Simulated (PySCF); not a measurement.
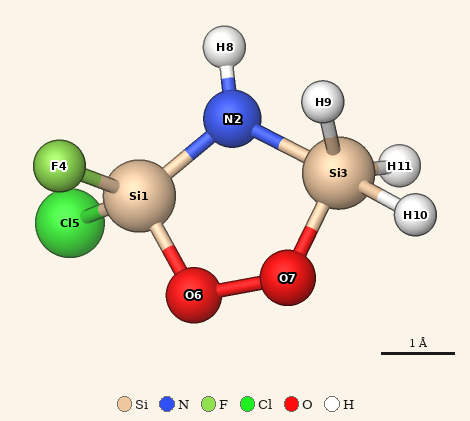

Figure 1. The starting structure (ball-and-stick view, seen at a tilt; atoms are numbered from 1 in the order of the input).

Geometry relaxation of Si2NH4ClO2F

The run: geometry relaxation of Si2NH4ClO2F, multiplicity 2. Method and program: PBE0-D3(BJ)/def2-SVP geometry optimisation, gas phase (PySCF 2.14.0).

The input:
```
{"job": {"xc": "PBE0", "basis": "def2-SVP", "d3": "d3bj", "grid": 2, "kind": "geom", "shake": 0.01}, "charge": 0, "multiplicity": 2}
Si    -0.070101     1.418599     0.526330
N      0.890796     0.054588     0.380146
Si     0.016695    -1.236139    -0.557264
F     -0.647007     1.605611     2.007871
Cl     0.698638     3.167831    -0.018691
O     -1.294898     1.047520    -0.501399
O     -1.289315    -0.309003    -0.878596
H      1.725635    -0.098124     0.942072
H     -0.089847    -1.984699     0.777488
H     -0.917194    -2.361319    -1.040844
H      1.009285    -1.333365    -1.626815
```

The first line tells a small driver script what to run in PySCF; the rest is the geometry in Å.

Command:
```bash
OMP_NUM_THREADS=1 python <driver script> task.json out
```

Log:
```
step   0  E = -1345.37349836  max force = 0.042881
step   1  E = -1345.38991454  max force = 0.024550
step   2  E = -1345.39452849  max force = 0.022177
step   3  E = -1345.39044690  max force = 0.018419
step   4  E = -1345.39898422  max force = 0.005413
step   5  E = -1345.39944742  max force = 0.005465
step   6  E = -1345.39979624  max force = 0.003917
step   7  E = -1345.40033473  max force = 0.004426
step   8  E = -1345.40059208  max force = 0.004809
step   9  E = -1345.40098316  max force = 0.003474
step  10  E = -1345.40144002  max force = 0.004004
step  11  E = -1345.40212361  max force = 0.008053
step  12  E = -1345.40295195  max force = 0.005333
step  13  E = -1345.40447353  max force = 0.006480
step  14  E = -1345.40600642  max force = 0.004579
step  15  E = -1345.40662347  max force = 0.002996
step  16  E = -1345.40707775  max force = 0.003807
step  17  E = -1345.40720903  max force = 0.002725
step  18  E = -1345.40731625  max force = 0.001357
step  19  E = -1345.40741516  max force = 0.001453
step  20  E = -1345.40750232  max force = 0.002256
step  21  E = -1345.40756193  max force = 0.002011
step  22  E = -1345.40759961  max force = 0.000921
step  23  E = -1345.40762184  max force = 0.000808
step  24  E = -1345.40764199  max force = 0.001253
step  25  E = -1345.40765998  max force = 0.001553
step  26  E = -1345.40767357  max force = 0.001146
step  27  E = -1345.40768372  max force = 0.000567
step  28  E = -1345.40768664  max force = 0.000444
optimisation converged
```

Trajectory as extended XYZ (Å, eV, eV/Å), 9 of the 29 frames kept, from step=0 to step=28:
```
11
Properties=species:S:1:pos:R:3:forces:R:3 step=0 energy=-36609.47761
Si   -0.0701    1.4186    0.5263   -0.2652  -0.1721   0.8232
N     0.8908    0.0546    0.3801    0.5935  -0.4558   0.3962
Si    0.0167   -1.2361   -0.5573    2.0709   0.6783   0.0173
F    -0.6470    1.6056    2.0079   -0.1109   0.2352   0.4386
Cl    0.6986    3.1678   -0.0187    0.5056   0.9096  -0.2092
O    -1.2949    1.0475   -0.5014   -0.6602   0.4277  -0.7578
O    -1.2893   -0.3090   -0.8786   -2.2050   0.8275  -0.3985
H     1.7256   -0.0981    0.9421   -0.0947  -0.0892  -0.1767
H    -0.0898   -1.9847    0.7775   -0.0410  -0.6405   0.1466
H    -0.9172   -2.3613   -1.0408   -0.2399  -1.0172   0.1814
H     1.0093   -1.3334   -1.6268    0.4470  -0.7035  -0.4611
11
Properties=species:S:1:pos:R:3:forces:R:3 step=4 energy=-36610.17111
Si   -0.1176    1.5074    0.5430    0.0758   0.0446   0.0067
N     0.8741    0.1333    0.4313   -0.1234  -0.2103   0.0039
Si    0.1126   -1.1337   -0.5221    0.2341   0.1422  -0.0704
F    -0.7786    1.7292    1.9933    0.0227  -0.0315  -0.0182
Cl    0.7579    3.2829    0.0781   -0.0369  -0.0125   0.0001
O    -1.2685    1.1381   -0.6159    0.0159   0.0007  -0.0833
O    -1.3278   -0.2755   -0.8680   -0.0301  -0.0792   0.1115
H     1.7203   -0.0185    0.9682   -0.0009   0.0315  -0.0135
H    -0.0171   -2.3426    0.4552    0.0630   0.1369   0.0306
H    -0.8660   -2.4999   -0.7668   -0.2784  -0.1303  -0.0577
H     0.9433   -1.5488   -1.6860    0.0583   0.1078   0.0901
11
Properties=species:S:1:pos:R:3:forces:R:3 step=7 energy=-36610.20786
Si   -0.1000    1.5075    0.5368   -0.0351  -0.0898   0.0003
N     0.8683    0.1145    0.4717    0.0617  -0.0024  -0.0053
Si    0.1280   -1.1326   -0.5148    0.0940  -0.0043   0.2276
F    -0.7772    1.7450    1.9756    0.0021   0.0120   0.0127
Cl    0.7650    3.2768    0.0433    0.0150   0.0161  -0.0067
O    -1.2257    1.1263   -0.6473   -0.0005   0.0276  -0.0623
O    -1.3436   -0.3032   -0.7789   -0.0865   0.0016  -0.0226
H     1.7244   -0.0196    0.9961    0.0155   0.0016  -0.0077
H     0.0070   -2.3579    0.4108    0.0068   0.0549  -0.0095
H    -0.9843   -2.4966   -0.8006   -0.0489  -0.0483  -0.0708
H     0.9709   -1.4881   -1.6826   -0.0242   0.0311  -0.0558
11
Properties=species:S:1:pos:R:3:forces:R:3 step=10 energy=-36610.23794
Si   -0.0627    1.4910    0.5247    0.0287   0.0906  -0.0211
N     0.9059    0.0948    0.5800    0.0085   0.0043  -0.1261
Si    0.1640   -1.1359   -0.4247    0.0437   0.2059   0.0859
F    -0.7965    1.8010    1.9213   -0.0278  -0.0046  -0.0432
Cl    0.8166    3.2327   -0.0441    0.0242  -0.0118   0.0217
O    -1.1198    1.0669   -0.7164   -0.0380   0.0131   0.1515
O    -1.3603   -0.3557   -0.5667    0.0713  -0.0171  -0.0482
H     1.7959    0.0165    1.0563   -0.0151  -0.0133   0.0112
H     0.0229   -2.4168    0.3298    0.0478  -0.0692   0.1165
H    -1.2134   -2.4914   -0.9363   -0.1036  -0.1550  -0.1695
H     0.8801   -1.3313   -1.7138   -0.0397  -0.0428   0.0213
11
Properties=species:S:1:pos:R:3:forces:R:3 step=14 energy=-36610.36219
Si   -0.0178    1.5323    0.5074   -0.0364  -0.1526   0.0657
N     0.9552    0.1403    0.6247    0.0541  -0.0241   0.0317
Si    0.1737   -1.1520   -0.2474   -0.1062   0.0257   0.1024
F    -0.7355    1.9639    1.8770    0.0575   0.0465   0.1002
Cl    0.9151    3.1930   -0.1937   -0.0753   0.0085  -0.0536
O    -1.1597    0.9897   -0.6056   -0.0479  -0.1469  -0.0882
O    -1.3818   -0.4248   -0.3298    0.2355   0.1969  -0.0392
H     1.8707    0.0917    1.0539   -0.0037   0.0405   0.0115
H     0.0546   -2.4225    0.5225   -0.0447   0.0851  -0.0386
H    -1.4123   -2.5543   -1.6110   -0.0729  -0.0765  -0.0537
H     0.7705   -1.3854   -1.5879    0.0401  -0.0032  -0.0382
11
Properties=species:S:1:pos:R:3:forces:R:3 step=18 energy=-36610.39784
Si    0.0236    1.5424    0.5020   -0.0050   0.0457  -0.0665
N     0.9990    0.1528    0.6469   -0.0084   0.0157   0.0075
Si    0.1636   -1.1739   -0.1156    0.0569   0.0079  -0.0299
F    -0.5659    2.0500    1.9070   -0.0271   0.0048  -0.0060
Cl    0.8513    3.1747   -0.3786    0.0191  -0.0173   0.0178
O    -1.1599    0.9686   -0.5515    0.0232   0.0208   0.0698
O    -1.3677   -0.4244   -0.2198   -0.0306  -0.0138  -0.0101
H     1.9306    0.1395    1.0430   -0.0053  -0.0198   0.0011
H    -0.0346   -2.3830    0.7218   -0.0003  -0.0143   0.0145
H    -1.5468   -2.5498   -2.1023   -0.0402  -0.0309  -0.0132
H     0.7394   -1.5250   -1.4426    0.0176   0.0012   0.0151
11
Properties=species:S:1:pos:R:3:forces:R:3 step=21 energy=-36610.40452
Si    0.0821    1.5685    0.4422    0.0450  -0.0196   0.0166
N     1.0223    0.1636    0.6660    0.0304   0.0510  -0.0245
Si    0.1513   -1.1866   -0.0059   -0.0899   0.0175   0.0312
F    -0.4819    2.1697    1.8199   -0.0222   0.0178   0.0154
Cl    0.9527    3.1215   -0.5344    0.0030  -0.0233   0.0113
O    -1.1280    0.9608   -0.5544   -0.0671  -0.0585  -0.0205
O    -1.3688   -0.4085   -0.1439    0.1034   0.0238  -0.0060
H     1.9609    0.1530    1.0453   -0.0039  -0.0181   0.0072
H    -0.0596   -2.3322    0.9177   -0.0065   0.0119  -0.0274
H    -1.7901   -2.5968   -2.3273   -0.0130  -0.0034  -0.0002
H     0.6917   -1.6410   -1.3151    0.0207   0.0008  -0.0031
11
Properties=species:S:1:pos:R:3:forces:R:3 step=24 energy=-36610.40670
Si    0.1080    1.5683    0.4355   -0.0373   0.0094   0.0112
N     1.0344    0.1573    0.6631   -0.0072  -0.0644   0.0086
Si    0.1549   -1.1847   -0.0203    0.0534   0.0275  -0.0043
F    -0.4899    2.1702    1.8001    0.0230  -0.0106  -0.0104
Cl    1.0235    3.1117   -0.5105    0.0010   0.0189  -0.0108
O    -1.0940    0.9771   -0.5864    0.0393   0.0284   0.0066
O    -1.3465   -0.3877   -0.1794   -0.0566  -0.0201  -0.0156
H     1.9658    0.1272    1.0584    0.0015   0.0173   0.0036
H    -0.0918   -2.3300    0.8916   -0.0044  -0.0049   0.0075
H    -1.9554   -2.5937   -2.2247   -0.0062  -0.0016   0.0014
H     0.7238   -1.6436   -1.3171   -0.0066   0.0000   0.0020
11
Properties=species:S:1:pos:R:3:forces:R:3 step=28 energy=-36610.40792
Si    0.1709    1.5641    0.4336    0.0153  -0.0060  -0.0075
N     1.0422    0.1171    0.6633    0.0016   0.0221   0.0001
Si    0.1462   -1.1816   -0.0752   -0.0181   0.0015  -0.0043
F    -0.4408    2.1554    1.7959   -0.0015   0.0063   0.0050
Cl    1.1548    3.1006   -0.4564   -0.0012  -0.0075   0.0024
O    -1.0116    1.0342   -0.6403   -0.0122  -0.0198   0.0053
O    -1.3244   -0.3329   -0.2810    0.0228   0.0145   0.0060
H     1.9568    0.0549    1.0929   -0.0028  -0.0089   0.0025
H    -0.1726   -2.3296    0.8120   -0.0004   0.0007  -0.0064
H    -2.2352   -2.5666   -1.9781    0.0009  -0.0036   0.0009
H     0.7464   -1.6435   -1.3565   -0.0044   0.0006  -0.0041
```

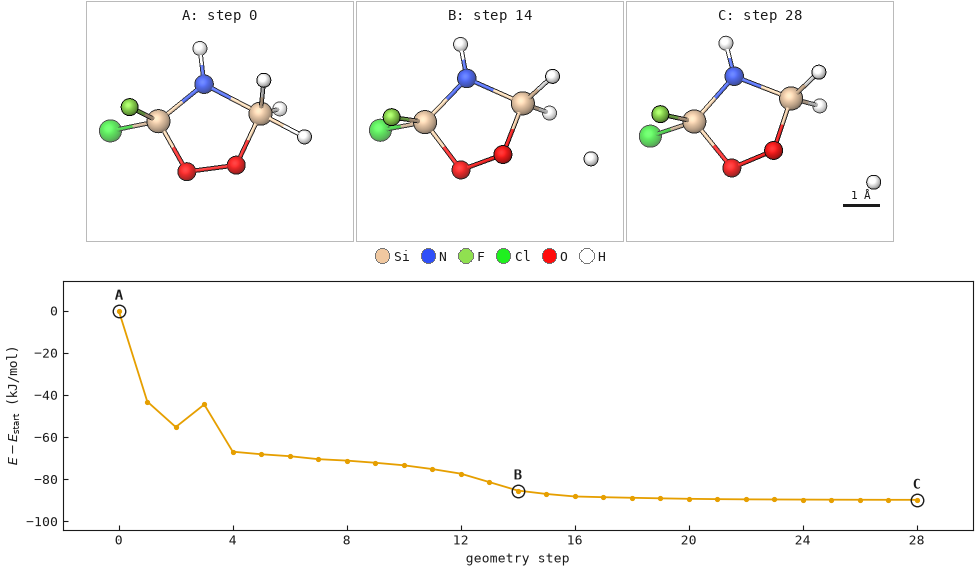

Figure 2. Frames of the relaxation (ball-and-stick view, seen at a tilt) above the curves, on which the letters mark them (steps are counted from 0).

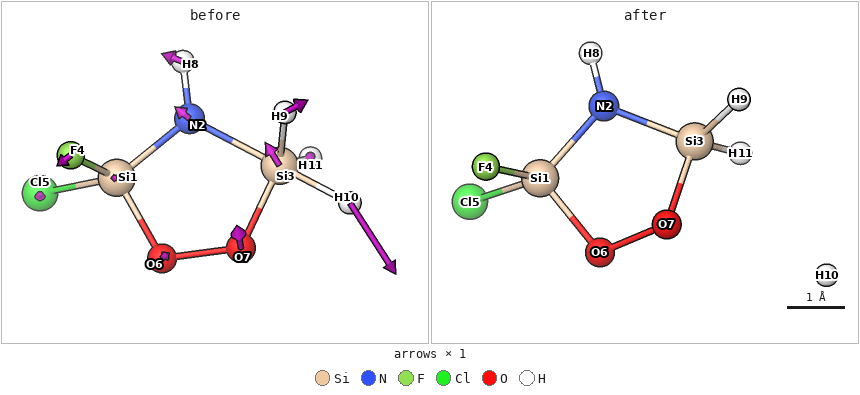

Figure 3. Before (left) and after (right) the relaxation, at one scale (ball-and-stick view, seen at a tilt). The pink arrows give the displacements, at true length. After 28 geometry steps the energy has fallen by 89.8 kJ/mol. Largest force component: 2.2 eV/Å at the start, 0.023 eV/Å at the end. The largest move after the best rigid fit is that of H10, 1.51 Å. By element the largest moves are H 1.51 Å, O 0.60 Å, Si 0.50 Å, N 0.36 Å, F 0.33 Å, Cl 0.21 Å. Among the contacts that change: Si3–H10 1.540 → 3.348 Å, N2–Si3 1.819 → 1.742 Å, Si3–O7 1.634 → 1.710 Å, Si3–H9 1.534 → 1.485 Å. Bonds break: Si3–H10 (1.54 → 3.35 Å). Among the angles that change: N2–Si3–H9 86.1° → 115.7°, H9–Si3–H11 130.6° → 111.2°, N2–Si3–H11 95.6° → 112.9°. (Atoms are counted from 1 in the order of the input.)

Results in brief:

- outcome: converged
- total energy: −1345.407687 hartree
- ⟨S²⟩: 0.750
- dipole moment: 3.90 D
- point group: C1
- hardware: 1 CPU thread, shared host
- wall time: 10 min
- peak memory: 0.71 GiB

Hardware: one thread of Arm Neoverse V1. The machine was shared with other jobs.
